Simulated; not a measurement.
CuAgS2: single-point calculation (part 1 of 2)

- system: CuAgS2 (R-3m, 8 atoms in the cell)
- method: DFT LDA+U+J, scalar-relativistic, plane waves, PAW, U = 6 eV, J = 0.5 eV on Cu atom 2 d; U = 6 eV, J = 0.5 eV on Cu atom 6 d, spin-polarised

The structure was built on a prototype by a generator; it need not be a known phase. It belongs to a series of runs on one base structure; here: ferromagnetic start, free, natural orbitals of the symmetric run filled by rank. Figures and captions count atoms from 1; the log counts them from 0 in places.

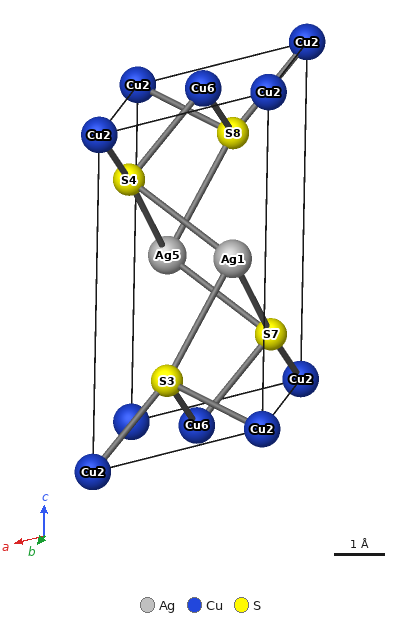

*The structure (ball-and-stick view of the reduced cell, seen at an oblique angle; atoms are numbered from 1 in the order of the input). An atom can appear more than once, as a periodic image.*

## Input file
```yaml
crystal:
  lattice:
    - [1.79858834, 1.03841547, 6.52956203]
    - [-1.79858834, 1.03841547, 6.52956203]
    - [0.0, -4.15366186, 13.05912406]
  atoms:
    - { symbol: Ag, position: [0.5, 0.5, 0.25] }
    - { symbol: Cu, position: [0.0, 0.0, 0.0], spin: 2.0 }
    - { symbol: S, position: [0.2667, 0.2667, 0.13335] }
    - { symbol: S, position: [0.7333, 0.7333, 0.36665] }
    - { symbol: Ag, position: [0.5, 0.5, 0.75] }
    - { symbol: Cu, position: [0.0, 0.0, 0.5], spin: 2.0 }
    - { symbol: S, position: [0.2667, 0.2667, 0.63335] }
    - { symbol: S, position: [0.7333, 0.7333, 0.86665] }
basis:
  ecutwfc: 420
  ecutrho_ratio: 4
kpoints:
  mp_grid: { grid: [6, 6, 3] }
hamiltonian:
  xc: lda
  hubbard:
    sites:
      - { site: 1, l: d, u: 6.0, j: 0.5, starting_ns: [{ spin: up, occupation_matrix: s1up }, { spin: down, occupation_matrix: s1down }] }
      - { site: 5, l: d, u: 6.0, j: 0.5, starting_ns: [{ spin: up, occupation_matrix: s5up }, { spin: down, occupation_matrix: s5down }] }
    occupation_matrices:
      s1up:
        matrix:
          - [0.97, 0.0, 0.0, 0.0, 0.0]
          - [0.0, 0.97, 0.0, 0.0, 0.0]
          - [0.0, 0.0, 0.97, 0.0, 0.0]
          - [0.0, 0.0, 0.0, 0.97, 0.0]
          - [0.0, 0.0, 0.0, 0.0, 0.97]
      s1down:
        matrix:
          - [0.97, 0.0, 0.0, 0.0, 0.0]
          - [0.0, 0.362, 0.0, 0.0, 0.456]
          - [0.0, 0.0, 0.36401, 0.45658, 0.0]
          - [0.0, 0.0, 0.45658, 0.62599, 0.0]
          - [0.0, 0.456, 0.0, 0.0, 0.628]
      s5up:
        matrix:
          - [0.97, 0.0, 0.0, 0.0, 0.0]
          - [0.0, 0.97, 0.0, 0.0, 0.0]
          - [0.0, 0.0, 0.97, 0.0, 0.0]
          - [0.0, 0.0, 0.0, 0.97, 0.0]
          - [0.0, 0.0, 0.0, 0.0, 0.97]
      s5down:
        matrix:
          - [0.97, 0.0, 0.0, 0.0, 0.0]
          - [0.0, 0.362, 0.0, 0.0, 0.456]
          - [0.0, 0.0, 0.36401, 0.45658, 0.0]
          - [0.0, 0.0, 0.45658, 0.62599, 0.0]
          - [0.0, 0.456, 0.0, 0.0, 0.628]
    ns_hold: { iters: 10 }
scf:
  occupations: { method: gaussian, width: 0.05 }
  lower_state_search: "off"
  max_iter: 150
output:
  forces: true
  stress: true
  eigenvalues: true
  populations: true
  hubbard: { sites: [{ site: 1, l: d }, { site: 5, l: d }] }
  write_density: true
  write_potential: true
  elf: true
  volumetric_format: npy
magnetization:
  spin_polarized: true
```

Launched with:
```bash
dft run input.yaml --threads 4 --pin off --max-ram 6144MiB --backend cpu --events-out ev --progress --plain --runs-dir out
```

## Log
```
basis.fft_grid_basis auto: the FFT boxes are laid along the combinations [[1, -1, 0], [0, 1, 0], [-1, -1, 1]] of the cell's own vectors, 3.597, 6.852 and 6.230 Å long. The dense box has 25×48×45 points. Along the cell's own vectors, as sized, it would have 48×48×96, 4.10 times as many. Of the 8 symmetry operations that the crystal satisfies within crystal.symmetry.tolerance (time reversal apart; of a slab, those that keep its plane) the dense box along the cell's own vectors carries 8, and the one as laid loses 6 of those. basis.fft_grid_basis: typed keeps the cell's own vectors: state it where this run's energies or levels are differenced outside the engine with another run's, or held beside a run that keeps those vectors. Those combinations have planes normal to reciprocal vector 3, as the cell's own vectors have. Each planar average written beside output.write_density, output.write_potential has a row for each plane of the box: 45. The volumetric files lie along those combinations, not along the cell's own vectors: a cube or XSF file states them, and fields.json those of NumPy files.
Ag: projections on atomic orbitals take those of the free atom [Ar 3d10] 4s2 4p6 4d10 5s1, of charge +0.00 (hamiltonian.pseudopotentials.projection_atoms); the dataset's partial waves leave at most 1.2e-5 of an orbital's norm unspanned inside its sphere
Cu: projections on atomic orbitals take those of the free atom [Ne] 3s2 3p6 3d10 4s1, of charge +0.00 (hamiltonian.pseudopotentials.projection_atoms); the dataset's partial waves leave at most 2.0e-6 of an orbital's norm unspanned inside its sphere
S: projections on atomic orbitals take those of the free atom [Ne] 3s2 3p4, of charge +0.00 (hamiltonian.pseudopotentials.projection_atoms); the dataset's partial waves leave at most 1.6e-7 of an orbital's norm unspanned inside its sphere
Engine: dft, aarch64-unknown-linux-gnu
Pseudopotentials: kind: paw
Pseudopotential: Ag, paw, valence charge 19, recommended cutoff 420 eV (normal), Ag.paw
Pseudopotential: Cu, paw, valence charge 19, recommended cutoff 420 eV (normal), Cu.paw
Pseudopotential: S, paw, valence charge 6, recommended cutoff 420 eV (normal), S.paw
Functional definition: SPW92
  exchange = slater_x
  correlation = pw_c
Crystal: 8 atoms, lattice volume = 146.342 Å³
Basis set: ecut = 420 eV, 2863 PW (Γ), FFT grids on a1−a2, a2, −a1−a2+a3
Bands: 63, of which v1, the nominal top of the filled ones, is band 50 counted from 1 (49 counted from 0)
Symmetry: 8 space group operations
Space group: R-3m (ITA 166), of the structure as read, at distance tolerance 5.3e-5 Å
Magnetic group: BNS 166.97 (UNI 1327), of the structure as read, at distance tolerance 5.3e-5 Å
k-points: 34 of 108
Non-local potential: Ag, projectors of the file, l = 0: 3, l = 1: 2, l = 2: 2, l = 3: 1
Non-local potential: Cu, projectors of the file, l = 0: 3, l = 1: 2, l = 2: 3, l = 3: 1
Non-local potential: S, projectors of the file, l = 0: 2, l = 1: 2, l = 2: 2
PAW form: soft (Blöchl's): semilocal exchange-correlation on the pseudo side does not see the compensation charge
PAW frozen core: Ag, regenerated for the run's functional, and the local potential with it (the file was generated under x = pbe(κ = 0.804, μ = 0.2195149727645171), c = pbe(β = 0.06672455060314922))
PAW frozen core: Cu, regenerated for the run's functional, and the local potential with it (the file was generated under x = pbe(κ = 0.804, μ = 0.2195149727645171), c = pbe(β = 0.06672455060314922))
PAW frozen core: S, regenerated for the run's functional, and the local potential with it (the file was generated under x = pbe(κ = 0.804, μ = 0.2195149727645171), c = pbe(β = 0.06672455060314922))
PAW one-centre angular grid: Ag, 590 points (default); XC on 64 Gauss nodes
PAW one-centre angular grid: Cu, 590 points (default); XC on 64 Gauss nodes
PAW one-centre angular grid: S, 110 points (default); XC on 64 Gauss nodes
Initial density: superposition of atomic densities (chi_scale 0.1, normalization cell)
Starting moments: Σ|m| = 4 μB on 2 of 8 sites
Initial wavefunctions: pseudopotential atomic-orbital guess
Functional: x = slater, c = lda
SCF iter   1: F=—  HF=-31508.905106 eV  |F-HF|=—  |Δ(HF+E_count)|=         —  Δρ=1.24e-1 (↑1.21e-1 ↓1.24e-1)  dr2=7.60e1  dr2_m=3.54e-1  M=4.000 μB ∫|m|=4.046 μB  β_m=0.30  ethr=3.10e-3  ⟨swp⟩=6.2  Hψ=15533  notcnv=0  defer=8
preconditioner: auto → Resta (q_TF=auto, 2.561 Å⁻¹)  ε∞=8.0  [insulator: Δε(μ)=1.004 eV  Ē_g=9.580 eV  σ=0.050 eV  W_gap=1.00  n_scr=40 (ndim 8)  ℏωp=25.3 eV  f_vac=0.000  D(μ)=0.00/eV (n_scr^D=0)  ε∞_Penn≈8.0]
spin=Collinear: Resta preconditioning applied to the charge; magnetization (m = ρ↑ − ρ↓) channel mixes plain (no charge-response kernel on spin).
SCF iter   2: F=—  HF=-31498.258374 eV  |F-HF|=—  |Δ(HF+E_count)|=    1.06e1  Δρ=1.19e-1 (↑4.74e-2 ↓1.19e-1)  dr2=9.09e0  dr2_m=8.48e0  M=1.673 μB ∫|m|=1.702 μB  β_m=0.30  ethr=3.10e-3  ⟨swp⟩=3.5  Hψ=11167  notcnv=0  defer=570
preconditioner: auto → Kerker (q_TF=auto, 2.561 Å⁻¹)  [metal: Δε(μ)=0.045 eV  Ē_g=10.140 eV  σ=0.050 eV  W_gap=0.46  n_scr=40 (ndim 8)  ℏωp=25.3 eV  f_vac=0.000  D(μ)=4.70/eV (n_scr^D=40)]
spin=Collinear: Kerker preconditioning applied to the charge; magnetization (m = ρ↑ − ρ↓) channel mixes plain (no charge-response kernel on spin).
SCF iter   3: F=—  HF=-31497.436645 eV  |F-HF|=—  |Δ(HF+E_count)|=   8.22e-1  Δρ=4.97e-2 (↑4.51e-2 ↓4.97e-2)  dr2=1.28e1  dr2_m=1.21e-1  M=4.000 μB ∫|m|=4.011 μB  β_m=0.30  ethr=3.10e-3  ⟨swp⟩=2.7  Hψ=8964  notcnv=0  defer=477
SCF iter   4: F=—  HF=-31496.527516 eV  |F-HF|=—  |Δ(HF+E_count)|=   9.09e-1  Δρ=9.71e-2 (↑2.51e-2 ↓9.71e-2)  dr2=6.72e0  dr2_m=4.78e0  M=1.480 μB ∫|m|=1.549 μB  β_m=0.30  ethr=3.10e-3  ⟨swp⟩=2.2  Hψ=7378  notcnv=0  defer=530
SCF iter   5: F=—  HF=-31496.214500 eV  |F-HF|=—  |Δ(HF+E_count)|=   3.13e-1  Δρ=2.23e-2 (↑2.23e-2 ↓8.66e-3)  dr2=1.03e0  dr2_m=1.07e-1  M=3.148 μB ∫|m|=3.165 μB  β_m=1.00  ethr=3.10e-3  ⟨swp⟩=2.0  Hψ=7405  notcnv=0  defer=485
SCF iter   6: F=—  HF=-31497.119798 eV  |F-HF|=—  |Δ(HF+E_count)|=   9.05e-1  Δρ=8.62e-2 (↑1.08e-2 ↓8.62e-2)  dr2=9.88e0  dr2_m=2.50e0  M=1.292 μB ∫|m|=1.388 μB  β_m=0.30  ethr=1.03e-3  ⟨swp⟩=2.2  Hψ=7411  notcnv=0  defer=497
SCF iter   7: F=—  HF=-31496.255937 eV  |F-HF|=—  |Δ(HF+E_count)|=   8.64e-1  Δρ=2.14e-2 (↑2.71e-3 ↓2.14e-2)  dr2=8.03e-1  dr2_m=1.35e-1  M=2.251 μB ∫|m|=2.305 μB  β_m=0.30  ethr=1.03e-3  ⟨swp⟩=2.1  Hψ=7417  notcnv=0  defer=482
SCF iter   8: F=—  HF=-31496.227337 eV  |F-HF|=—  |Δ(HF+E_count)|=   2.86e-2  Δρ=1.33e-2 (↑3.28e-3 ↓1.33e-2)  dr2=4.17e-1  dr2_m=3.56e-2  M=2.337 μB ∫|m|=2.384 μB  β_m=1.00  ethr=8.03e-4  ⟨swp⟩=1.2  Hψ=4819  notcnv=0  defer=467
SCF iter   9: F=—  HF=-31496.194693 eV  |F-HF|=—  |Δ(HF+E_count)|=   3.26e-2  Δρ=1.71e-2 (↑5.37e-3 ↓1.71e-2)  dr2=1.88e-1  dr2_m=1.62e-1  M=2.811 μB ∫|m|=2.846 μB  β_m=1.00  ethr=4.17e-4  ⟨swp⟩=2.0  Hψ=4488  notcnv=0  defer=467
SCF iter  10: F=—  HF=-31496.197663 eV  |F-HF|=—  |Δ(HF+E_count)|=   2.97e-3  Δρ=5.03e-3 (↑5.03e-3 ↓3.03e-3)  dr2=8.10e-2  dr2_m=1.40e-3  M=2.794 μB ∫|m|=2.829 μB  β_m=0.30  ethr=1.88e-4  ⟨swp⟩=1.9  Hψ=5137  notcnv=0  defer=466
SCF iter  11: F=—  HF=-31496.197264 eV  |F-HF|=—  |Δ(HF+E_count)|=   3.99e-4  Δρ=3.48e-3 (↑3.48e-3 ↓3.24e-3)  dr2=1.91e-4  dr2_m=1.51e-2  M=2.676 μB ∫|m|=2.715 μB  β_m=0.30  ethr=8.10e-5  ⟨swp⟩=1.5  Hψ=3892  notcnv=0  defer=466
Mixer restart at iter 11: flushing history
spin-set hold released at iteration 11 (site moments contracting): the magnetisation degrees of freedom join the quasi-Newton model from the next iteration; the mixer history was flushed
SCF iter  12: F=—  HF=-31498.946392 eV  |F-HF|=—  |Δ(HF+E_count)|=         —  Δρ=5.28e-2 (↑9.07e-3 ↓5.28e-2)  dr2=3.34e0  dr2_m=1.11e0  M=1.409 μB ∫|m|=1.496 μB  β_m=0.30  ethr=1.91e-7  ⟨swp⟩=2.9  Hψ=8351  notcnv=0  defer=466
SCF iter  13: F=—  HF=-31500.764908 eV  |F-HF|=—  |Δ(HF+E_count)|=    1.82e0  Δρ=3.08e-2 (↑1.42e-2 ↓3.08e-2)  dr2=9.61e-1  dr2_m=6.35e-1  M=1.303 μB ∫|m|=1.391 μB  β_m=0.56  ethr=1.91e-7  ⟨swp⟩=4.6  Hψ=15390  notcnv=0  defer=465
SCF iter  14: F=—  HF=-31503.586903 eV  |F-HF|=—  |Δ(HF+E_count)|=    2.82e0  Δρ=4.87e-2 (↑7.86e-3 ↓4.87e-2)  dr2=3.89e0  dr2_m=6.37e-1  M=0.503 μB ∫|m|=0.562 μB  β_m=0.51  ethr=1.91e-7  ⟨swp⟩=4.0  Hψ=14672  notcnv=0  defer=493
SCF iter  15: F=—  HF=-31503.087538 eV  |F-HF|=—  |Δ(HF+E_count)|=   4.99e-1  Δρ=1.16e-2 (↑1.16e-2 ↓4.94e-3)  dr2=9.22e-2  dr2_m=7.57e-2  M=0.259 μB ∫|m|=0.286 μB  β_m=0.75  ethr=1.91e-7  ⟨swp⟩=4.7  Hψ=15832  notcnv=0  defer=491
SCF iter  16: F=—  HF=-31503.179160 eV  |F-HF|=—  |Δ(HF+E_count)|=   9.16e-2  Δρ=1.94e-3 (↑1.94e-3 ↓9.29e-4)  dr2=1.10e-2  dr2_m=1.69e-3  M=0.148 μB ∫|m|=0.155 μB  β_m=0.84  ethr=1.91e-7  ⟨swp⟩=4.0  Hψ=13308  notcnv=0  defer=516
SCF iter  17: F=—  HF=-31503.178286 eV  |F-HF|=—  |Δ(HF+E_count)|=   8.73e-4  Δρ=7.87e-4 (↑7.87e-4 ↓7.34e-4)  dr2=3.56e-3  dr2_m=6.38e-4  M=0.122 μB ∫|m|=0.124 μB  β_m=0.91  ethr=1.91e-7  ⟨swp⟩=2.1  Hψ=7174  notcnv=0  defer=516
SCF iter  18: F=—  HF=-31503.178165 eV  |F-HF|=—  |Δ(HF+E_count)|=   1.21e-4  Δρ=4.81e-4 (↑3.65e-4 ↓4.81e-4)  dr2=7.84e-4  dr2_m=6.28e-5  M=0.055 μB ∫|m|=0.055 μB  β_m=0.96  ethr=1.91e-7  ⟨swp⟩=2.4  Hψ=6858  notcnv=0  defer=516
SCF iter  19: F=—  HF=-31503.178188 eV  |F-HF|=—  |Δ(HF+E_count)|=   2.29e-5  Δρ=2.56e-4 (↑2.56e-4 ↓2.41e-4)  dr2=3.26e-4  dr2_m=1.56e-5  M=0.028 μB ∫|m|=0.028 μB  β_m=0.92  ethr=1.91e-7  ⟨swp⟩=2.0  Hψ=7025  notcnv=0  defer=516
SCF iter  20: F=—  HF=-31503.178163 eV  |F-HF|=—  |Δ(HF+E_count)|=   2.55e-5  Δρ=5.51e-5 (↑5.24e-5 ↓5.51e-5)  dr2=9.34e-6  dr2_m=1.45e-6  M=0.009 μB ∫|m|=0.009 μB  β_m=0.96  ethr=1.91e-7  ⟨swp⟩=2.0  Hψ=6479  notcnv=0  defer=516
SCF iter  21: F=—  HF=-31503.178162 eV  |F-HF|=—  |Δ(HF+E_count)|=   6.70e-7  Δρ=4.98e-5 (↑4.98e-5 ↓3.44e-5)  dr2=7.40e-6  dr2_m=6.26e-7  M=0.005 μB ∫|m|=0.005 μB  β_m=0.98  ethr=9.34e-9  ⟨swp⟩=2.0  Hψ=7053  notcnv=0  defer=516
SCF iter  22: F=—  HF=-31503.178162 eV  |F-HF|=—  |Δ(HF+E_count)|=   4.09e-8  Δρ=1.68e-5 (↑1.68e-5 ↓1.19e-5)  dr2=1.14e-6  dr2_m=1.02e-7  M=0.002 μB ∫|m|=0.002 μB  β_m=0.99  ethr=7.40e-9  ⟨swp⟩=1.9  Hψ=4786  notcnv=0  defer=516
SCF iter  23: F=—  HF=-31503.178162 eV  |F-HF|=—  |Δ(HF+E_count)|=   5.15e-8  Δρ=1.18e-5 (↑1.18e-5 ↓1.05e-5)  dr2=4.11e-7  dr2_m=1.27e-8  M=0.001 μB ∫|m|=0.001 μB  β_m=0.92  ethr=1.14e-9  ⟨swp⟩=2.0  Hψ=6883  notcnv=0  defer=516
iter 24 did not close the SCF: its close was put off for a magnetic moment that had not settled (scf_convergence_deferred on its scf_iter line)
SCF iter  24: F=-31503.178162 eV  HF=-31503.178162 eV  |F-HF|=8.68e-9  |Δ(HF+E_count)|=   5.30e-8  Δρ=2.38e-6 (↑2.38e-6 ↓1.77e-6)  dr2=1.55e-8  dr2_m=2.28e-9  M=0.000 μB ∫|m|=0.000 μB  β_m=0.96  ethr=1.00e-10  ⟨swp⟩=11.9  Hψ=29862  notcnv=0
iter 25 did not close the SCF: its close was put off for a magnetic moment that had not settled (scf_convergence_deferred on its scf_iter line)
SCF iter  25: F=-31503.178162 eV  HF=-31503.178162 eV  |F-HF|=1.12e-9  |Δ(HF+E_count)|=  4.62e-10  Δρ=8.29e-7 (↑6.52e-7 ↓8.29e-7)  dr2=1.47e-9  dr2_m=5.68e-10  M=0.000 μB ∫|m|=0.000 μB  β_m=0.98  ethr=1.55e-11  ⟨swp⟩=5.0  Hψ=21090  notcnv=0
SCF iter  26: F=-31503.178162 eV  HF=-31503.178162 eV  |F-HF|=1.46e-10  |Δ(HF+E_count)|=  6.80e-10  Δρ=2.40e-7 (↑1.71e-7 ↓2.40e-7)  dr2=2.34e-10  dr2_m=3.25e-11  M=0.000 μB ∫|m|=0.000 μB  ethr=1.47e-12  ⟨swp⟩=4.0  Hψ=20083  notcnv=0
WARN: the starting moments were not kept: the SCF closed with an absolute magnetisation of 4.0e-5 μB, where they sum to 4 μB in size (2 sites). That is at most 0.1 of that sum. Measured as dr2_m measures the in/out step, that magnetisation stands 1.4e-10 eV from none, at or under the dr2_threshold of 1.0e-7 eV: it is no larger than a step whose dr2_m would equal this threshold. The system may hold no moment; this SCF shows only that its start led to no more than that. To try another start: raise the starting moments (crystal.atoms[].spin, magnetization.per_species, magnetization.initial_magnetization, or on a non-collinear deck that types none of these the spinor_matrix: blocks that start its atoms; where the total moment is fixed, keep their sum and leave initial_magnetization as it is; typed ones take the place of any that the run laid by itself, positive ones on a crystal's lanthanoids without a Hubbard term where scf.initial_density.shell_occupations: [] is typed) or, if the notice of its spin-set hold's release reads "site moments contracting" or "site moments show no strong build", lengthen the hold (scf.mixing.spin_hold: { on: { confirm: 4 } }). Each may lead to a state that holds a moment. A second SCF, from the converged charge density, with the starting moments and any scf.initial_density.shell_occupations laid on it anew, would have followed, and was not run: the deck does not ask for one (magnetization.retry_lost_moments is false, the default). To let it run, set magnetization.retry_lost_moments: true and run the deck again, where that key's refused combinations let it; where memory then withholds it, that run's warning says so.
WARN: hamiltonian.hubbard: on 2 of 4 specified blocks the occupation matrix of this SCF's result fails the test of the specified filling. At site 1 ↓ (sites count from 0 in the list of atoms of the cell that this SCF solves) the least filled combination of the orbitals specified full has occupation 0.995, and the fullest combination of the orbitals specified empty has occupation 0.936; the filling counts as kept where the first is at least 0.75 and exceeds the second by more than 0.25. The same holds at site 5 ↓. The state of this SCF's result may not hold the specified filling, though these bounds can also misjudge a state that does. This warning does not say which state is lower in energy, or whether the specified filling is a self-consistent state at all; see hamiltonian.hubbard.sites[].starting_ns, Limitations, and scf.initial_density.shell_occupations in the input reference
SCF 1 converged in 26 iterations: F = -31503.178162 eV  dr2 = 2.34e-10
  greatest PAW one-centre occupation: 1.002 electrons in one spin orbital (limit 2), on the Ag atom at site 4 (counted from 0), in its partial waves of l = 0
```

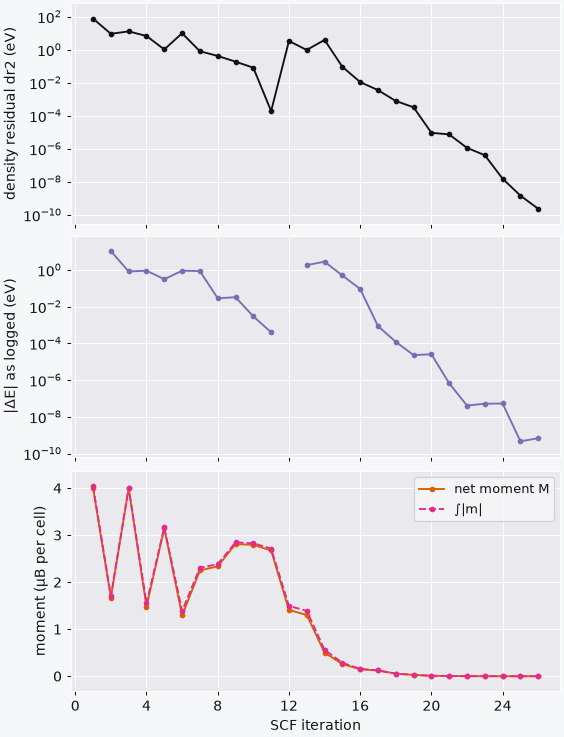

*Convergence of the self-consistent field: density residual dr2, size of the energy change and magnetic moment against the SCF iteration.*

The residual falls unevenly and jumps up by a factor of two or more 3 times on the way down. The net moment goes from 4.0 to 0.0 μB per cell, and ∫|m| falls to zero.

Run time: the run behind this (8 atoms in its input) needed 65 s of wall time on 4 threads of Arm Neoverse N1, with a peak memory of 0.91 GiB. The host was shared with other jobs. The program was a development build.
